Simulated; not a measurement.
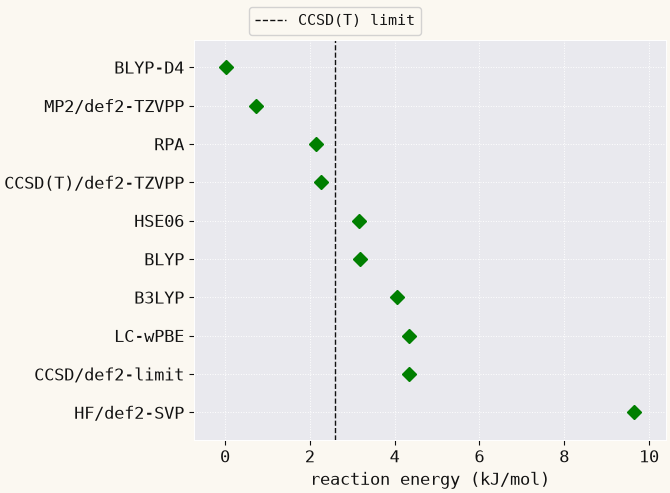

Electronic reaction energy of CH₅FOSn ([CH3][SnH]([OH])[F]) + CH₂ClFZn ([F][Zn][CH2]Cl) → CH₄ClFOSn ([OH][SnH]([F])[CH2]Cl) + CH₃FZn ([CH3][Zn][F]) (SMILES in brackets) at several levels (functionals in def2-TZVPP unless a basis is named), isolated molecules at PBE0-D4 triple-zeta geometries, minima by their frequencies, no zero-point or thermal terms. The line is frozen-core CCSD(T) at the basis limit (MP2 extrapolated from triple and quadruple zeta, plus CCSD(T) less MP2 in a smaller set). Choice of cores on heavy atoms: Zn/Cu 3s3p. RPA holds a correlation term that converges slowly with the basis, so part of the distance to the limit is basis error. No dispersion term is added to HSE06, BLYP, B3LYP and LC-wPBE. The distance of MP2/def2-TZVPP, CCSD(T)/def2-TZVPP and HF/def2-SVP to the limit includes basis error. Core potentials past Kr.

**What range do the values span, the line included?**

From 0.0 kJ/mol (BLYP-D4) to 9.6 kJ/mol (HF/def2-SVP).

**What do zero-point energy and temperature add?**

Zero-point change 0.5 kJ/mol; at 298.15 K and 1 bar the CCSD(T) limit plus thermal terms gives an enthalpy of reaction of 2.5 and a free energy of 9.0 kJ/mol (harmonic PBE0-D4 modes, ideal gas).

Note: no scalar relativity up to krypton; outer-core shells are correlated without core-valence functions, which makes the correlated values less sure; spin-orbit coupling is left out, and with Sn it can shift these values; one conformer of each flexible molecule.
